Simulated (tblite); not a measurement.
Molecular dynamics of C3H8SSi

System: C3H8SSi, SMILES [SiH3]SC1CC1.
Method: GFN2-xTB Langevin dynamics, gas phase (tblite 0.8.0).

It belongs to a series of runs on one base structure; here: H on C replaced by SSiH3.

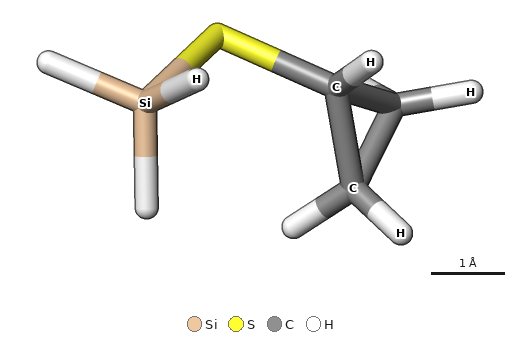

**Figure 1.** The structure as given in the input (stick view, seen at a tilt). Bond lengths as drawn: C–C 1.49 to 1.50 Å, C–H 1.08 Å, C–S 1.80 Å, H–Si 1.45 to 1.46 Å and S–Si 2.14 Å.

## Input file
```
{"job": {"kind": "md", "xc": "GFN2-xTB", "basis": "xTB", "temperature": 300, "steps": 2000, "every": 50}, "charge": 0, "multiplicity": 1}
Si    -2.357746     0.251373     0.244553
S     -0.565415     1.421533     0.304636
C      0.650176     0.097242     0.444686
C      1.023650    -0.692607    -0.769595
C      1.990132     0.292653    -0.187588
H     -2.303284    -0.613334    -0.929583
H     -2.406709    -0.557547     1.458348
H     -3.408801     1.248739     0.174242
H      0.593212    -0.404445     1.401011
H      0.547021    -0.435164    -1.703393
H      1.217758    -1.748473    -0.651106
H      2.860058    -0.072794     0.337398
H      2.155562     1.213311    -0.725080
```

The first line tells a small driver script what to run in tblite; the rest is the geometry in Å.

Launched with:
```bash
OMP_NUM_THREADS=1 python <driver script> task.json out
```

## The program's output
```
t/fs     T/K      E/eV
    0.0   250.0   -421.07804
   25.0   190.4   -420.86963
   50.0   175.4   -420.73560
   75.0   215.3   -420.69094
  100.0   207.0   -420.61956
  125.0   202.8   -420.71916
  150.0   273.9   -420.74202
  175.0   220.9   -420.64811
  200.0   214.6   -420.58973
  225.0   222.2   -420.72409
  250.0   229.4   -420.81577
  275.0   216.4   -420.84103
  300.0   253.7   -420.76616
  325.0   251.7   -420.70656
  350.0   346.4   -420.81331
  375.0   296.1   -420.76596
  400.0   169.0   -420.67233
  425.0   249.0   -420.76667
  450.0   209.3   -420.77040
  475.0   221.5   -420.73788
  500.0   188.4   -420.72482
  525.0   381.5   -420.82824
  550.0   327.5   -420.66373
  575.0   231.3   -420.62698
  600.0   248.8   -420.64149
  625.0   196.2   -420.58904
  650.0   254.0   -420.84491
  675.0   213.0   -420.66041
  700.0   284.8   -420.61514
  725.0   332.4   -420.61707
  750.0   345.3   -420.56342
  775.0   379.4   -420.72118
  800.0   428.2   -420.57247
  825.0   432.2   -420.52816
  850.0   431.5   -420.55436
  875.0   307.9   -420.52700
  900.0   434.2   -420.66009
  925.0   322.6   -420.44702
  950.0   292.3   -420.49781
  975.0   359.6   -420.67949
 1000.0   363.8   -420.74168
```

## Trajectory as extended XYZ (Å, eV, eV/Å), 8 of the 41 frames kept, from step=0 to step=40
```
13
Properties=species:S:1:pos:R:3:forces:R:3 step=0 time_fs=0.0 energy=-421.07804 temperature=250.0
Si   -2.3577    0.2514    0.2446   -0.0008  -0.0073  -0.0010
S    -0.5654    1.4215    0.3046   -0.0010  -0.0032   0.0017
C     0.6502    0.0972    0.4447    0.0007   0.0021  -0.0012
C     1.0236   -0.6926   -0.7696    0.0047   0.0030  -0.0010
C     1.9901    0.2927   -0.1876    0.0012   0.0013  -0.0008
H    -2.3033   -0.6133   -0.9296   -0.0009   0.0048   0.0032
H    -2.4067   -0.5575    1.4583   -0.0004   0.0069  -0.0030
H    -3.4088    1.2487    0.1742    0.0052  -0.0037   0.0006
H     0.5932   -0.4044    1.4010   -0.0004  -0.0011   0.0005
H     0.5470   -0.4352   -1.7034   -0.0003   0.0001  -0.0002
H     1.2178   -1.7485   -0.6511   -0.0008  -0.0014   0.0020
H     2.8601   -0.0728    0.3374   -0.0066  -0.0015  -0.0005
H     2.1556    1.2133   -0.7251   -0.0006   0.0001  -0.0003
13
Properties=species:S:1:pos:R:3:forces:R:3 step=6 time_fs=150.0 energy=-420.74202 temperature=273.9
Si   -2.4503    0.2471    0.4295   -0.1482   0.2890  -0.1373
S    -0.6651    1.5166    0.4101   -0.3347  -0.7014   0.0417
C     0.5636    0.1761    0.5269   -0.7128  -0.3071   0.6694
C     0.7990   -0.7041   -0.6755    0.4827   1.5244   0.3168
C     1.8398    0.2824   -0.1742    1.8953  -1.0186   0.1670
H    -2.6067   -0.5864   -0.7963    0.1047   0.5446   0.3801
H    -2.2936   -0.6135    1.5588    0.4223  -0.6663   0.4700
H    -3.6125    0.9984    0.9360    0.2768   0.2187  -0.5948
H     0.6444   -0.3021    1.5201   -0.5220   0.3422  -0.5464
H     0.3722   -0.4052   -1.6198   -0.3032  -0.1849   0.0890
H     0.9204   -1.7379   -0.5075    0.1595  -0.8004   0.0027
H     2.7733   -0.1221    0.3391   -1.3007   0.5528  -0.6320
H     2.0553    1.1448   -0.7696   -0.0195   0.2070  -0.2262
13
Properties=species:S:1:pos:R:3:forces:R:3 step=11 time_fs=275.0 energy=-420.84103 temperature=216.4
Si   -2.6988    0.1938    0.5261    0.4501  -0.4482  -0.7292
S    -0.9232    1.4607    0.3905   -1.0004   0.0116  -0.0152
C     0.2869    0.2368    0.7285    1.2756  -0.9065   0.0489
C     0.6729   -0.7771   -0.2969    0.5091  -0.5535  -0.3624
C     1.6326    0.3351    0.0337    0.2569  -0.8173   1.1312
H    -2.6334   -0.9837   -0.4523    0.1418   0.7529   0.7784
H    -2.7661   -0.1898    1.9280   -0.0325  -0.1313  -0.0303
H    -3.7660    1.0456    0.0687   -0.1721   0.2278   0.0300
H     0.3606   -0.2233    1.7159   -0.4284   0.7215   0.1180
H     0.2283   -0.7628   -1.2890    0.0148  -0.0122   0.2947
H     0.9198   -1.7837    0.0800   -0.2377   0.5573  -0.3592
H     2.5285    0.0973    0.6637   -0.8639   0.3202  -0.8058
H     1.7665    1.0960   -0.7031    0.0866   0.2775  -0.0990
13
Properties=species:S:1:pos:R:3:forces:R:3 step=17 time_fs=425.0 energy=-420.76667 temperature=249.0
Si   -2.9027    0.0651    0.9163    0.0856   1.0750  -0.2603
S    -1.1623    1.2479    0.3210   -1.3440   0.5830  -0.1110
C     0.2097    0.4023    1.0206    0.2044  -0.7341   0.9594
C     0.5802   -0.9432    0.4459    0.7961  -0.3498   1.2178
C     1.3794    0.2626    0.0987    0.3978   0.3223   1.1014
H    -2.3327   -1.1986    0.5851   -0.1785  -0.8280  -0.2371
H    -3.2052    0.0716    2.3371    0.0635   0.1070   0.1895
H    -4.0057    0.7338    0.1866    0.4701  -0.4119   0.1422
H     0.2944    0.5891    2.1085    0.2549  -0.1004  -0.7781
H    -0.1152   -1.3621   -0.2344   -0.1842  -0.2618  -0.7076
H     1.0861   -1.7048    1.0844   -0.6117   0.7190  -0.3873
H     2.3316    0.4303    0.6040   -0.0722  -0.3088  -0.5074
H     1.2567    0.7233   -0.8482    0.1183   0.1883  -0.6217
13
Properties=species:S:1:pos:R:3:forces:R:3 step=23 time_fs=575.0 energy=-420.62698 temperature=231.3
Si   -2.5958   -0.0821    1.2608    0.4403   1.2204   0.1252
S    -1.1411    1.1585    0.0729   -1.0061  -0.5995   0.4715
C     0.4926    0.5822    0.5930   -1.7523  -0.6845  -0.8509
C     0.6840   -0.8793    0.7732    1.0177   0.2906  -0.7852
C     1.4023   -0.1201   -0.3530    0.2206   0.1112   2.7028
H    -2.5020   -1.4513    0.8730    0.0203  -0.6470  -0.4285
H    -2.3213   -0.1358    2.7294   -0.0095   0.3350  -0.5680
H    -3.8500    0.5808    0.8787    0.3230  -0.1724   0.1364
H     0.8663    1.3112    1.2425    0.7701   0.5810   0.9247
H    -0.0648   -1.5325    0.3944   -0.6268  -0.2039  -0.1226
H     1.1889   -1.3219    1.6130    0.3542   0.2737   0.1321
H     2.3872    0.2197   -0.1383    0.9360  -0.2626  -0.1464
H     1.2253   -0.3388   -1.3444   -0.6877  -0.2420  -1.5909
13
Properties=species:S:1:pos:R:3:forces:R:3 step=29 time_fs=725.0 energy=-420.61707 temperature=332.4
Si   -2.4289   -0.1421    1.1567   -0.3255  -0.8032   0.0033
S    -1.4290    1.0892   -0.2591    1.1157  -0.2063   0.2218
C     0.2782    0.7375    0.3581   -0.5643   1.4181   1.5630
C     0.7870   -0.5661    0.9467    0.1918   0.6630   1.1565
C     1.2638   -0.0520   -0.3361    1.2014  -0.8935  -2.2794
H    -2.7448   -1.4173    0.4088   -0.0312   0.7128   0.4776
H    -1.4861   -0.4559    2.2265   -0.1028   0.0336  -0.0088
H    -3.4952    0.6542    1.7506   -0.1149  -0.1284  -0.2252
H     0.6810    1.6068    0.9354   -0.6556  -0.5206  -0.6315
H     0.2799   -1.4992    0.9214   -0.5737  -0.2808   0.2031
H     1.3936   -0.3829    1.8500   -0.2625  -0.4356  -0.5511
H     2.3014    0.2001   -0.4984   -0.0279   0.4788   0.0876
H     0.8621   -0.5836   -1.1963    0.1496  -0.0378  -0.0168
13
Properties=species:S:1:pos:R:3:forces:R:3 step=34 time_fs=850.0 energy=-420.55436 temperature=431.5
Si   -2.5647   -0.2811    1.3209   -0.4765   0.0346  -0.4056
S    -1.3938    0.8243   -0.0907   -0.5094  -0.2609  -0.0844
C     0.2722    0.5761    0.5198   -0.0147   1.4761  -0.1610
C     0.9884   -0.7246    0.5664   -0.4849  -1.5724   2.2938
C     1.2439    0.1958   -0.5472   -1.0391  -1.7294  -1.5348
H    -1.9410   -1.5661    1.5561    0.0796  -0.1873  -0.0167
H    -2.5767    0.4882    2.5389   -0.0471   0.1621   0.3562
H    -3.8950   -0.3868    0.6902    0.4295   0.0329   0.1797
H     0.5030    1.4240    1.2158    0.1178  -1.0685  -0.5633
H     0.4291   -1.7330    0.5110    0.9324   1.7997  -0.3250
H     1.6906   -0.7136    1.3920    0.1645  -0.3719   0.0284
H     2.1677    0.6254   -0.8122    0.7827   0.5238   0.3115
H     0.7849   -0.3331   -1.4047    0.0650   1.1612  -0.0787
13
Properties=species:S:1:pos:R:3:forces:R:3 step=40 time_fs=1000.0 energy=-420.74168 temperature=363.8
Si   -2.7946   -0.1957    1.4288   -0.8573  -0.9136  -0.6002
S    -1.5110    0.4068   -0.1559    0.1139   0.6944   0.0430
C     0.1073    0.1789    0.6582   -1.5118  -0.5192   0.2178
C     0.7891   -1.0758    0.1802   -0.8709  -0.2749   0.4546
C     1.2880    0.2740   -0.1744    0.7973   0.1087  -2.0904
H    -2.3246   -1.5638    1.6912   -0.0429   0.1790   0.2329
H    -2.7643    0.6578    2.5937    0.0950   0.1868   0.1101
H    -4.1432   -0.3251    0.7823    0.7191   0.2475   0.3520
H     0.0947    0.4513    1.7005    0.0767   0.0470   0.0476
H     0.2487   -1.7940   -0.4334    0.1659   0.6996  -0.4079
H     1.2645   -1.5943    0.9517    1.0598  -0.7131   1.0060
H     2.2425    0.5690    0.2389   -0.1275   0.1818  -0.0878
H     1.0983    0.5537   -1.2275    0.3827   0.0761   0.7223
```

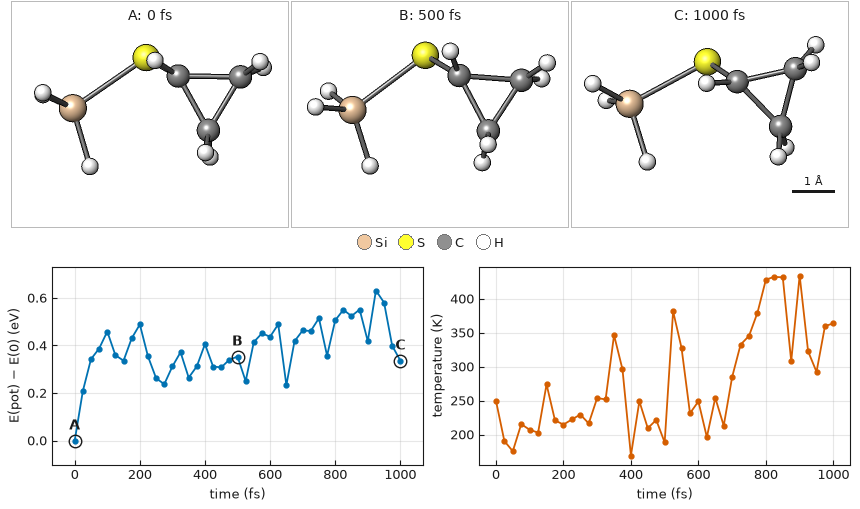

**Figure 2.** Frames of the molecular dynamics (ball-and-stick, seen at a tilt) above the curves, on which the letters mark them. The trajectory kept here has 41 frames over 1000 fs. The temperature starts at 250 K, ranges from 169 to 434 K and averages 322 K over the second half. The potential energy ends 0.336 eV above its first value. After an unweighted best fit of the last frame on the first, the root-mean-square displacement is 0.31 Å, and H7 has moved furthest (0.56 Å).

## Summary

| quantity | value |
| --- | --- |
| outcome | finished |
| mean temperature over the second half | 322 K |
| trajectory | 41 frames kept, 1000 fs |
| hardware | 1 CPU thread, shared host |
| wall time | 11 s |
| peak memory | 0.19 GiB |

Hardware: one thread of Arm Neoverse V1. The machine was shared with other jobs.
